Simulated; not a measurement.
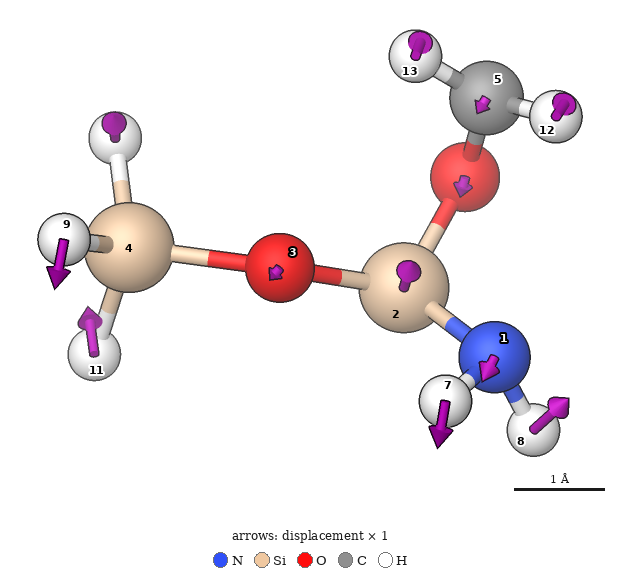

This is a relaxation of CH$_{7}$NO$_{2}$Si$_{2}$. The starting structure is drawn; purple arrows show the displacements, at their true length. The two geometries are superimposed by the best rigid fit.

A ball-and-stick model, seen at a tilt.

The run was meant to prepare an end point of a later path (inversion) calculation, from a guessed geometry; whether the relaxed structure still is that end point isn't judged here.

Computed with RHF/def2-SVP.

The input:
```yaml
crystal:
  periodic: [false, false, false]
  atoms:
    - { symbol: "N", position_ang: [-1.6275, 0.6268, -1.2952] }
    - { symbol: Si, position_ang: [-0.9838, -0.3019, -0.0999] }
    - { symbol: O, position_ang: [0.5658, -0.5428, -0.5254] }
    - { symbol: Si, position_ang: [1.8308, -1.6842, -0.2512] }
    - { symbol: C, position_ang: [-0.6613, 1.439, 1.4118] }
    - { symbol: O, position_ang: [-1.3174, 0.2408, 1.3499] }
    - { symbol: H, position_ang: [-1.07596, 0.51989, -2.16905] }
    - { symbol: H, position_ang: [-2.54087, 0.20862, -1.58941] }
    - { symbol: H, position_ang: [2.9817, -1.3412, -0.976] }
    - { symbol: H, position_ang: [2.0853, -1.7526, 1.2204] }
    - { symbol: H, position_ang: [1.2325, -3.0157, -0.6626] }
    - { symbol: H, position_ang: [-1.0246, 2.2753, 0.8456] }
    - { symbol: H, position_ang: [0.3753, 1.4595, 1.4282] }
basis:
  gaussian: { orbitals: def2-SVP }
hamiltonian:
  xc: hf
relax:
  f_tol: 0.015
  max_steps: 40
output:
  orbitals: {}
```

Command:
```bash
dft run input.yaml --threads 2 --pin off --max-ram 3072MiB --backend cpu --events-out ev --progress --plain --runs-dir out
```

Describe the change and its energy.

The energy falls by 119.4 kcal/mol in 28 accepted moves (34 points after the start). Largest force component: 5 eV/Å at the start, 0.011 eV/Å at the end. The line search rejected the trial steps at points 15, 22, 23, 30, 31, 32 of the run, counted from 0. The forces were under the threshold at step 20 (counted from 0), but the run went on from there. The atom that moves furthest after the best rigid fit is H8 (0.77 Å). By element the largest moves are H 0.77 Å, Si 0.64 Å, N 0.35 Å, O 0.26 Å, C 0.22 Å. Near-neighbour distances that change, for instance: Si2–C5 2.328 → 1.800 Å, C5–O6 1.367 → 1.488 Å, O3–Si4 1.726 → 1.650 Å, Si4–H9 1.403 → 1.477 Å. New bonds form: Si2–C5 (2.33 → 1.80 Å). Bond angles that change, for instance: Si2–O6–C5 103.9° → 70.3°, Si2–N1–H8 108.7° → 123.7°, Si2–O3–Si4 139.1° → 152.4°. Among other motions, torsion angles change about O3–Si4 by about 25°.

Run time: a run of the calculation behind this (13 atoms in its input) took 63 s (wall time) on 2 threads of Intel Xeon Platinum 8488C (Sapphire Rapids). The host was shared, so the time is rough. The program was a development build.
